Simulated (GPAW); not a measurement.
# Collinear magnetic orders of Fe3 on Ir4 111 with GPAW

Wanted: the moments of Fe3 on Ir4 111 and the energy of each order that was tried.

Method: PBE; plane waves with GPAW's PAW setups, scalar-relativistic, in GPAW 26.7.0.

## Step 1: The starting structure

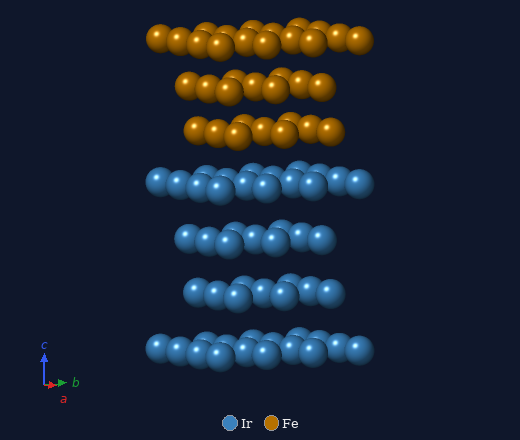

The cell as given, from the side, with the c axis up (iridium blue, iron orange). 3×3×1 cells are drawn. Some periodic images of atoms are drawn too.

The cell holds 7 atoms: 4 Ir and 3 Fe. Its edges and angles: a = 2.715 Å, b = 2.715 Å, c = 24.383 Å, α = 90.0°, β = 90.0°, γ = 120.0°. ideal sites on the substrate's mesh, layer spacings from atomic volumes, unrelaxed, 12 A of vacuum. Vacuum lies along c.

## Step 2: Order 1, typed as ferro +++

Parallel moments need no larger cell; this start tests for a ferromagnetic state only.

order1.py reads:

```python
import json
import numpy as np
from ase import Atoms
from ase.parallel import paropen, parprint
from gpaw import GPAW

atoms = Atoms(['Ir', 'Ir', 'Ir', 'Ir', 'Fe', 'Fe', 'Fe'],
    cell=[[2.714583, 0.0, 0.0],
         [-1.357291, 2.350898, 0.0],
         [0.0, 0.0, 24.383051]],
    scaled_positions=[[0.0, 0.0, 0.246073],
         [0.333333, 0.666667, 0.337008],
         [0.666667, 0.333333, 0.427943],
         [0.0, 0.0, 0.518878],
         [0.333333, 0.666667, 0.602262],
         [0.666667, 0.333333, 0.678095],
         [0.0, 0.0, 0.753927]],
    pbc=True,
    magmoms=[0.0, 0.0, 0.0, 0.0, 2.6, 2.6, 2.6])
atoms.calc = GPAW(mode={'name': 'pw', 'ecut': 450},
    xc='PBE',
    kpts={'size': (18, 18, 1), 'gamma': True},
    occupations={'name': 'fermi-dirac', 'width': 0.05},
    convergence={'density': 1e-05, 'energy': 1e-05},
    maxiter=200,
    mixer={'name': 'pulay', 'beta': 0.03, 'nmaxold': 8, 'weight': 100},
    symmetry={'tolerance': 1e-4},
    txt='order1.txt')
e = atoms.get_potential_energy(force_consistent=True)
res = {'free_energy': e, 'energy_sigma0': atoms.get_potential_energy(), 'fermi_energy': atoms.calc.get_fermi_level()}
res['moments'] = atoms.get_magnetic_moments().tolist()
res['total'] = atoms.get_magnetic_moment()
parprint('site moments (muB):', np.round(res['moments'], 3))
parprint(f"total moment: {res['total']:.3f} muB")
parprint(f'free energy: {e:.6f} eV')
atoms.calc.write('order1.gpw')
with paropen('results.json', 'w') as f:
    json.dump(res, f)
```

On the command line:

```
OMP_NUM_THREADS=1 mpirun -n 4 gpaw python order1.py > order1.log
```

Numbers of over 12 decimals in the logs are rounded to 6 here.

The program printed:

```text
site moments (muB): [ 9.000e-03 -2.000e-03 -7.700e-02  5.300e-02  2.415e+00  2.468e+00
  2.762e+00]
total moment: 7.752 muB
free energy: -62.234949 eV

--- order1.txt ---
Input parameters:
  mode=PW(ecut=450),
  convergence={'density': 1e-05, 'energy': 1e-05},
  kpts=MonkhorstPack(size=(18, 18, 1), gamma=True),
  maxiter=200,
  mixer=Pulay(name='pulay', nmaxold=8, beta=0.03, weight=100, sigma=0.015, g_ss=None),
  occupations=Occupations(name='fermi-dirac', width=0.05),
  symmetry=Symmetry(tolerance=0.0001),
  xc=XC(name='PBE')

Diagonalizing LCAO Hamiltonian
Converting LCAO to pw mode

       Fe

           Fe

        Fe

       Ir

           Ir

        Ir

       Ir

Atoms  # Å, Bohr magnetons
|   | symbol |         x |        y |         z |    initial magnetic moments |
|---|--------|-----------|----------|-----------|-----------------------------|
| 0 |     Ir |  0.000000 | 0.000000 |  6.000011 | ( 0.0000,  0.0000,  0.0000) |
| 1 |     Ir | -0.000001 | 1.567266 |  8.217283 | ( 0.0000,  0.0000,  0.0000) |
| 2 |     Ir |  1.357293 | 0.783632 | 10.434556 | ( 0.0000,  0.0000,  0.0000) |
| 3 |     Ir |  0.000000 | 0.000000 | 12.651829 | ( 0.0000,  0.0000,  0.0000) |
| 4 |     Fe | -0.000001 | 1.567266 | 14.684985 | ( 0.0000,  0.0000,  2.6000) |
| 5 |     Fe |  1.357293 | 0.783632 | 16.534025 | ( 0.0000,  0.0000,  2.6000) |
| 6 |     Fe |  0.000000 | 0.000000 | 18.383040 | ( 0.0000,  0.0000,  2.6000) |

Unit cell  # Å
| periodic |         x |        y |         z |   lengths |     angles |
|----------|-----------|----------|-----------|-----------|------------|
|      yes |  2.714583 | 0.000000 |  0.000000 |  2.714583 |  90.000000 |
|      yes | -1.357291 | 2.350898 |  0.000000 |  2.714583 |  90.000000 |
|      yes |  0.000000 | 0.000000 | 24.383051 | 24.383051 | 119.999989 |

Number of symmetries: 6

BZ-sampling:
  Number of BZ points: 324
  Number of IBZ points: 37

  Monkhorst-Pack size: [18, 18, 1]
  Monkhorst-Pack shift: [0.027778, 0.027778, 0.0]

K-points  # in reciprocal-cell coordinates
|     |                                coordinates |     weight |
|-----|--------------------------------------------|------------|
|   0 | ( -0.00000000,  -0.00000000,   0.00000000) | 0.00308642 |
|   1 | (  0.05555556,  -0.00000000,   0.00000000) | 0.01851852 |
|   2 | (  0.11111111,  -0.05555556,   0.00000000) | 0.01851852 |
|   3 | (  0.11111111,  -0.00000000,   0.00000000) | 0.01851852 |
|   4 | (  0.16666667,  -0.05555556,   0.00000000) | 0.03703704 |
|   5 | (  0.16666667,  -0.00000000,   0.00000000) | 0.01851852 |
|   6 | (  0.22222222,  -0.11111111,   0.00000000) | 0.01851852 |
|   7 | (  0.22222222,  -0.05555556,   0.00000000) | 0.03703704 |
|   8 | (  0.22222222,  -0.00000000,   0.00000000) | 0.01851852 |
|   9 | (  0.27777778,  -0.11111111,   0.00000000) | 0.03703704 |
| ... |                                            |            |
|  36 | (  0.50000000,   0.50000000,   0.00000000) | 0.00925926 |

Plane wave coefficients: 3421
Cutoff: 450.000000 eV

Spin-components: 2 (collinear spins)
Bands:           60
Projectors:      42
Spin-degeneracy: 1
Datatype:        complex128

Parallelization:
  kpt:    4
  domain: 1
  band:   1

Density:
  Valence electrons: 84.0
  Components: 2
  Grid points: [ 14  14 120]
  Charge: 0.0  # |e|

Potential:
  Grid points: [ 14  14 120]

species:
  Ir:
    name:    Iridium
    Z:       77.0
    valence: 15
    core:    62
    charge:  0.0  # [|e|]
    compensation charges:
      type: gauss
      rc: 0.40  # [Å]
      lmax: 2
    cutoffs:
      filter: 2.40  # [Å]
      core: 2.36  # [Å]
    projectors
    | kind |    occ | energy [eV] | rcut [Å] |
    |------|--------|-------------|----------|
    |   6s |  2.000 |      -6.307 |    1.296 |
    |   5p |  6.000 |     -54.741 |    1.328 |
    |   6p |  0.000 |      -1.224 |    1.328 |
    |   5d |  7.000 |      -7.169 |    1.286 |
    |    s |        |      20.905 |    1.296 |
    |    d |        |      20.043 |    1.286 |

    Using partial waves for Ir as LCAO basis

  Fe:
    name:    Iron
    Z:       26.0
    valence: 8
    core:    18
    charge:  0.0  # [|e|]
    compensation charges:
      type: gauss
      rc: 0.33  # [Å]
      lmax: 2
    cutoffs:
      filter: 2.06  # [Å]
      core: 2.67  # [Å]
    projectors
    | kind |    occ | energy [eV] | rcut [Å] |
    |------|--------|-------------|----------|
    |   4s |  2.000 |      -5.291 |    1.164 |
    |   4p |  0.000 |      -1.326 |    1.058 |
    |   3d |  6.000 |      -7.505 |    1.058 |
    |    s |        |      21.920 |    1.164 |
    |    p |        |      25.885 |    1.058 |
    |    d |        |      19.706 |    1.058 |

    Using partial waves for Fe as LCAO basis

Reference energy: -2041797.761142  # eV

eigensolver:
  PPCG
  Converge bands: occupied
  niter=2

density mixing:
  Pulay-Mixer
  Linear mixing parameters: 0.03
  Old densities: 8
  Fourier metric: weight=100, sigma=0.015

occupation numbers:
  Fermi-Dirac:
    width: 0.0500  # eV

poisson solver:
  ecut: 3600.000000  # eV

xc functional:
  name: PBE with 2 nearest neighbor stencil

convergence criteria:
- Maximum integral of absolute [dens]ity change: 1e-05 electrons / valence electron
- Maximum [total energy] change in last 3 cyles: 1e-05 eV / valence electron
- Maximum integral of absolute [eigenst]ate change: 4e-08 eV^2 / valence electron
maximum number of iterations: 200

SCF iterations
|iter     |      energy | eigst |  dens |  magmom |
|---------|-------------|-------|-------|---------|
|iter:   1|       0s |  -84.845635 | +0.26 |       |  +7.8073|
|iter:   2|       5s | -320.273954 | +1.04 | -0.53 |  +7.6131|
|iter:   3|       9s |  -75.503054 | -0.33 | -0.27 |  +7.5608|
|iter:   4|      13s |  -65.296028 | -1.65 | -0.77 |  +7.5587|
|iter:   5|      17s |  -65.867437 | -2.76 | -0.96 |  +7.5533|
|iter:   6|      22s |  -62.825926 | -2.45 | -0.95 |  +7.5715|
|iter:   7|      26s |  -62.316890 | -2.62 | -1.19 |  +7.5818|
|iter:   8|      30s |  -62.262352 | -3.59 | -1.28 |  +7.5815|
|iter:   9|      34s |  -63.327949 | -1.75 | -1.30 |  +7.5735|
|iter:  10|      39s |  -62.562616 | -2.43 | -1.17 |  +7.5788|
[... 38 iterations left out ...]
|iter:  49|     196s |  -62.204307c| -7.61c| -4.34 |  +7.7521|
|iter:  50|     199s |  -62.204309c| -7.81c| -4.40 |  +7.7522|
|iter:  51|     201s |  -62.204310c| -8.17c| -4.43 |  +7.7524|
|iter:  52|     204s |  -62.204310c| -7.64c| -4.45 |  +7.7525|
|iter:  53|     206s |  -62.204311c| -7.77c| -4.67 |  +7.7528|
|iter:  54|     208s |  -62.204310c| -8.07c| -4.76 |  +7.7528|
|iter:  55|     210s |  -62.204309c| -8.49c| -4.80 |  +7.7528|
|iter:  56|     212s |  -62.204308c| -8.35c| -4.83 |  +7.7525|
|iter:  57|     214s |  -62.204308c| -8.45c| -4.95 |  +7.7523|
|iter:  58|     216s |  -62.204309c| -8.61c| -5.05c|  +7.7525|

Converged in 58 steps
Energy contributions relative to reference atoms: (reference = -2041797.761142)

Energy contributions:
  Kinetic:          46.660298
  Coulomb:         -40.784791
  Zero:             -0.506640
  External:          0.000000
  Xc:              -67.542535
  Entropy:          -0.061280
  Spinorbit:         0.000000
  ----------------------------
  Free energy:     -62.234949
  Extrapolated:    -62.204309

dipole moment: (-13.163195, -22.781052, 0.110150)  # |e|*Ang

Total magnetic moment: (0.000000, 0.000000, 7.752460)

Local magnetic moments
|        x |        y |         z |
|----------|----------|-----------|
| 0.000000 | 0.000000 |  0.009311 |  # Ir   0
| 0.000000 | 0.000000 | -0.002313 |  # Ir   1
| 0.000000 | 0.000000 | -0.077246 |  # Ir   2
| 0.000000 | 0.000000 |  0.052850 |  # Ir   3
| 0.000000 | 0.000000 |  2.414570 |  # Fe   4
| 0.000000 | 0.000000 |  2.467904 |  # Fe   5
| 0.000000 | 0.000000 |  2.761694 |  # Fe   6

Fermi level: 5.695
Eigenvalues  # (at kpt = [-0.000, -0.000, 0.000])
| band index |      eig [eV] | occ [0-1] |      eig [eV] | occ [0-1] |
|------------|---------------|-----------|---------------|-----------|
|          0 |       -44.385 |     1.000 |       -44.411 |     1.000 |
|        ... |               |           |               |           |
|         39 |         4.053 |     1.000 |         5.517 |     0.972 |
|         40 |         4.214 |     1.000 |         5.569 |     0.925 |
|         41 |         4.215 |     1.000 |         5.570 |     0.925 |
|         42 |         4.281 |     1.000 |         5.638 |     0.756 |
|         43 |         4.534 |     1.000 |         6.000 |     0.002 |
|         44 |         4.534 |     1.000 |         6.000 |     0.002 |
|         45 |         4.771 |     1.000 |         6.358 |     0.000 |
|         46 |         4.771 |     1.000 |         6.358 |     0.000 |
|         47 |         5.208 |     1.000 |         6.395 |     0.000 |
|         48 |         5.208 |     1.000 |         6.744 |     0.000 |
|         49 |         5.495 |     0.982 |         6.880 |     0.000 |
|         50 |         5.798 |     0.112 |         6.881 |     0.000 |
|         51 |         5.798 |     0.112 |         7.185 |     0.000 |
|         52 |         6.365 |     0.000 |         7.185 |     0.000 |
|         53 |         6.435 |     0.000 |         7.787 |     0.000 |
|        ... |               |           |               |           |
|         59 |        14.812 |     0.000 |        15.257 |     0.000 |

No gap
No difference between direct/indirect transitions
```

The job ended after 3.8 min (4 MPI ranks of INTEL XEON PLATINUM 8581C at 2.10GHz (Emerald Rapids), shared host; peak memory 1.1 GiB).

Spin moment in the augmentation sphere by atom:

```tsv
atom	spin moment in the augmentation sphere (μB)
Ir1	0.01
Ir2	0.00
Ir3	-0.08
Ir4	0.05
Fe5	2.41
Fe6	2.47
Fe7	2.76
```

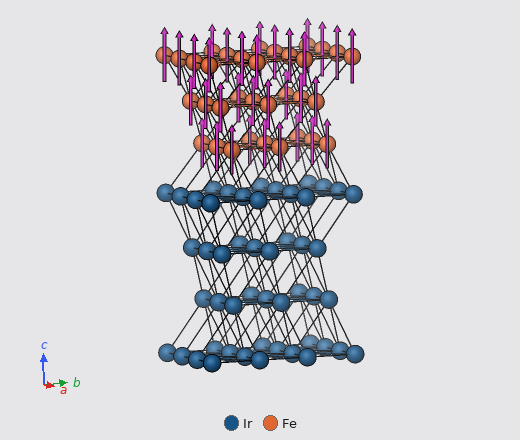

Spin moment in the augmentation sphere as arrows, the longest 2.76 μB. Up and down stand for the sign. Arrows give size and sign along the axis of quantisation, drawn up and down the page. 3×3×1 cells are drawn. Some periodic images of atoms are drawn too.

Read from the output:

| Item | Value |
| --- | --- |
| magnetization | 7.752 μB |
| final state | ferromagnetic |

After 58 cycles the largest moment stands at 2.76 μB.

## Step 3: Order 2, typed as ferri ++-

Another pattern of signs weighs the neighbour shells otherwise.

order2.py is the script of step 2 with these lines changed:

```diff
@@ -18,3 +18,3 @@
     pbc=True,
-    magmoms=[0.0, 0.0, 0.0, 0.0, 2.6, 2.6, 2.6])
+    magmoms=[0.0, 0.0, 0.0, 0.0, 2.6, 2.6, -2.6])
 atoms.calc = GPAW(mode={'name': 'pw', 'ecut': 450},
@@ -27,3 +27,3 @@
     symmetry={'tolerance': 1e-4},
-    txt='order1.txt')
+    txt='order2.txt')
 e = atoms.get_potential_energy(force_consistent=True)
@@ -35,3 +35,3 @@
 parprint(f'free energy: {e:.6f} eV')
-atoms.calc.write('order1.gpw')
+atoms.calc.write('order2.gpw')
 with paropen('results.json', 'w') as f:
```

On the command line:

```
OMP_NUM_THREADS=1 mpirun -n 4 gpaw python order2.py > order2.log
```

The program printed:

```text
site moments (muB): [-0.005 -0.014 -0.079  0.078  2.481  2.021 -2.491]
total moment: 1.965 muB
free energy: -61.932871 eV

--- order2.txt ---
Input parameters:
  mode=PW(ecut=450),
  convergence={'density': 1e-05, 'energy': 1e-05},
  kpts=MonkhorstPack(size=(18, 18, 1), gamma=True),
  maxiter=200,
  mixer=Pulay(name='pulay', nmaxold=8, beta=0.03, weight=100, sigma=0.015, g_ss=None),
  occupations=Occupations(name='fermi-dirac', width=0.05),
  symmetry=Symmetry(tolerance=0.0001),
  xc=XC(name='PBE')

Diagonalizing LCAO Hamiltonian
Converting LCAO to pw mode

       Fe

           Fe

        Fe

       Ir

           Ir

        Ir

       Ir

Atoms  # Å, Bohr magnetons
|   | symbol |         x |        y |         z |    initial magnetic moments |
|---|--------|-----------|----------|-----------|-----------------------------|
| 0 |     Ir |  0.000000 | 0.000000 |  6.000011 | ( 0.0000,  0.0000,  0.0000) |
| 1 |     Ir | -0.000001 | 1.567266 |  8.217283 | ( 0.0000,  0.0000,  0.0000) |
| 2 |     Ir |  1.357293 | 0.783632 | 10.434556 | ( 0.0000,  0.0000,  0.0000) |
| 3 |     Ir |  0.000000 | 0.000000 | 12.651829 | ( 0.0000,  0.0000,  0.0000) |
| 4 |     Fe | -0.000001 | 1.567266 | 14.684985 | ( 0.0000,  0.0000,  2.6000) |
| 5 |     Fe |  1.357293 | 0.783632 | 16.534025 | ( 0.0000,  0.0000,  2.6000) |
| 6 |     Fe |  0.000000 | 0.000000 | 18.383040 | ( 0.0000,  0.0000, -2.6000) |

Unit cell  # Å
| periodic |         x |        y |         z |   lengths |     angles |
|----------|-----------|----------|-----------|-----------|------------|
|      yes |  2.714583 | 0.000000 |  0.000000 |  2.714583 |  90.000000 |
|      yes | -1.357291 | 2.350898 |  0.000000 |  2.714583 |  90.000000 |
|      yes |  0.000000 | 0.000000 | 24.383051 | 24.383051 | 119.999989 |

Number of symmetries: 6

BZ-sampling:
  Number of BZ points: 324
  Number of IBZ points: 37

  Monkhorst-Pack size: [18, 18, 1]
  Monkhorst-Pack shift: [0.027778, 0.027778, 0.0]

Plane wave coefficients: 3421
Cutoff: 450.000000 eV

Spin-components: 2 (collinear spins)
Bands:           56
Projectors:      42
Spin-degeneracy: 1
Datatype:        complex128

Parallelization:
  kpt:    4
  domain: 1
  band:   1

Density:
  Valence electrons: 84.0
  Components: 2
  Grid points: [ 14  14 120]
  Charge: 0.0  # |e|

Potential:
  Grid points: [ 14  14 120]

[... setups left out ...]
Reference energy: -2041797.761142  # eV

eigensolver:
  PPCG
  Converge bands: occupied
  niter=2

density mixing:
  Pulay-Mixer
  Linear mixing parameters: 0.03
  Old densities: 8
  Fourier metric: weight=100, sigma=0.015

occupation numbers:
  Fermi-Dirac:
    width: 0.0500  # eV

poisson solver:
  ecut: 3600.000000  # eV

xc functional:
  name: PBE with 2 nearest neighbor stencil

convergence criteria:
- Maximum integral of absolute [dens]ity change: 1e-05 electrons / valence electron
- Maximum [total energy] change in last 3 cyles: 1e-05 eV / valence electron
- Maximum integral of absolute [eigenst]ate change: 4e-08 eV^2 / valence electron
maximum number of iterations: 200

SCF iterations
|iter     |      energy | eigst |  dens |  magmom |
|---------|-------------|-------|-------|---------|
|iter:   1|       0s |  -84.970293 | +0.28 |       |  +2.6024|
|iter:   2|       4s | -292.247639 | +1.16 | -0.53 |  +2.5474|
|iter:   3|       9s |  -87.141759 | -0.15 | -0.34 |  +2.5487|
|iter:   4|      13s |  -69.607401 | -1.23 | -0.69 |  +2.5266|
|iter:   5|      16s |  -69.758208 | -2.58 | -0.86 |  +2.5268|
|iter:   6|      20s |  -69.642645 | -3.36 | -0.86 |  +2.5270|
|iter:   7|      24s |  -62.332220 | -1.83 | -0.86 |  +2.5152|
|iter:   8|      29s |  -62.133459 | -3.12 | -1.27 |  +2.5152|
|iter:   9|      33s |  -61.945140 | -2.84 | -1.32 |  +2.5066|
|iter:  10|      37s |  -62.170834 | -1.64 | -1.33 |  +2.4384|
[... 56 iterations left out ...]
|iter:  67|     250s |  -61.895831c| -8.18c| -4.42 |  +1.9674|
|iter:  68|     252s |  -61.895830c| -8.28c| -4.45 |  +1.9672|
|iter:  69|     254s |  -61.895824c| -7.77c| -4.48 |  +1.9663|
|iter:  70|     256s |  -61.895819c| -7.72c| -4.55 |  +1.9654|
|iter:  71|     258s |  -61.895817c| -8.06c| -4.63 |  +1.9650|
|iter:  72|     260s |  -61.895816c| -8.22c| -4.67 |  +1.9648|
|iter:  73|     262s |  -61.895816c| -8.56c| -4.72 |  +1.9650|
|iter:  74|     263s |  -61.895816c| -8.81c| -4.81 |  +1.9649|
|iter:  75|     265s |  -61.895815c| -8.89c| -4.92 |  +1.9648|
|iter:  76|     267s |  -61.895814c| -8.70c| -5.06c|  +1.9645|

Converged in 76 steps
Energy contributions relative to reference atoms: (reference = -2041797.761142)

Energy contributions:
  Kinetic:          39.797212
  Coulomb:         -35.210098
  Zero:             -0.492314
  External:          0.000000
  Xc:              -65.953556
  Entropy:          -0.074114
  Spinorbit:         0.000000
  ----------------------------
  Free energy:     -61.932871
  Extrapolated:    -61.895814

dipole moment: (-13.171166, -22.789498, 0.098291)  # |e|*Ang

Total magnetic moment: (0.000000, 0.000000, 1.964507)

Local magnetic moments
|        x |        y |         z |
|----------|----------|-----------|
| 0.000000 | 0.000000 | -0.005118 |  # Ir   0
| 0.000000 | 0.000000 | -0.013788 |  # Ir   1
| 0.000000 | 0.000000 | -0.078884 |  # Ir   2
| 0.000000 | 0.000000 |  0.078329 |  # Ir   3
| 0.000000 | 0.000000 |  2.481230 |  # Fe   4
| 0.000000 | 0.000000 |  2.020884 |  # Fe   5
| 0.000000 | 0.000000 | -2.491007 |  # Fe   6

Fermi level: 5.674
Eigenvalues  # (at kpt = [-0.000, -0.000, 0.000])
| band index |      eig [eV] | occ [0-1] |      eig [eV] | occ [0-1] |
|------------|---------------|-----------|---------------|-----------|
|          0 |       -44.402 |     1.000 |       -44.433 |     1.000 |
|        ... |               |           |               |           |
|         38 |         4.380 |     1.000 |         4.538 |     1.000 |
|         39 |         4.380 |     1.000 |         4.636 |     1.000 |
|         40 |         4.524 |     1.000 |         5.104 |     1.000 |
|         41 |         4.524 |     1.000 |         5.105 |     1.000 |
|         42 |         4.905 |     1.000 |         5.411 |     0.995 |
|         43 |         4.905 |     1.000 |         5.412 |     0.995 |
|         44 |         5.458 |     0.987 |         5.572 |     0.885 |
|         45 |         5.613 |     0.772 |         5.789 |     0.092 |
|         46 |         5.713 |     0.314 |         5.789 |     0.091 |
|         47 |         5.713 |     0.314 |         5.819 |     0.052 |
|         48 |         5.991 |     0.002 |         6.324 |     0.000 |
|         49 |         5.991 |     0.002 |         6.324 |     0.000 |
|         50 |         6.410 |     0.000 |         6.515 |     0.000 |
|         51 |         6.410 |     0.000 |         6.671 |     0.000 |
|         52 |         6.507 |     0.000 |         6.672 |     0.000 |
|        ... |               |           |               |           |
|         55 |        10.290 |     0.000 |        10.269 |     0.000 |

No gap
No difference between direct/indirect transitions
```

Run time: 4.7 min. Hardware: 4 MPI ranks; peak memory 1.1 GiB; 19 min of CPU time.

Spin moment in the augmentation sphere by atom:

```tsv
atom	spin moment in the augmentation sphere (μB)
Ir1	-0.01
Ir2	-0.01
Ir3	-0.08
Ir4	0.08
Fe5	2.48
Fe6	2.02
Fe7	-2.49
```

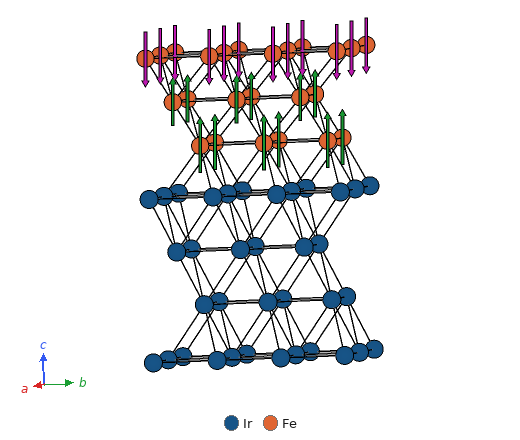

Spin moment in the augmentation sphere as arrows, the longest 2.49 μB. Up and down stand for the sign. Arrows give size and sign along the axis of quantisation, drawn up and down the page. The two directions have two colours. 2×3×1 cells are drawn. Some periodic images of atoms are drawn too.

This step gave:

```
magnetization : 1.965 μB
final state   : ferrimagnetic
```

It lies 101 meV a seeded atom over the first start, and its largest moment is 2.49 μB against 2.76 μB.

## Step 4: The states side by side

These are free energies at a smearing of 0.05 eV, so its entropy term is in the differences. They are divided by the number of seeded atoms, so that cells of unlike size compare.

Orders:

```tsv
start	final state	typed order kept	energy over the lowest (meV a seeded atom)	largest site moment (μB)	net moment (μB a primitive cell)	mesh matched	CPU time (s)
ferro +++	ferromagnetic	yes	0	2.762	7.752	yes	916.1
ferri ++-	ferrimagnetic	yes	100.7	2.491	1.965	yes	1116
```

## Step 5: Outcome

| Item | Value |
| --- | --- |
| lowest state found | ferromagnetic (typed ferro +++) |
| largest site moment | 2.76 μB |
| next state | ferrimagnetic, 101 meV a seeded atom higher |

**Reading.** The lowest state found is ferromagnetic, reached from the start ferro +++, with moments up to 2.76 μB. The next state costs 101 meV a seeded atom. Only 2 starts are shown; other collinear patterns, canted and longer-period orders are not.

[Logs and program files are shortened in this print: banners, set-up blocks, solver, clock and traceback lines can be left out without a mark of their own.]

[Logs are printed without paths, hosts, clocks, repeated set-up lines and the standing remarks that a program may print on its own settings, such as how far it seeks lower states.]

[Hosts, paths, dates, database ids (printed as entryN), source tags and the programs' standing remarks are cut or masked in the printed files.]

[Where a cell is said to come from a database of computed structures, the database is the Materials Project.]
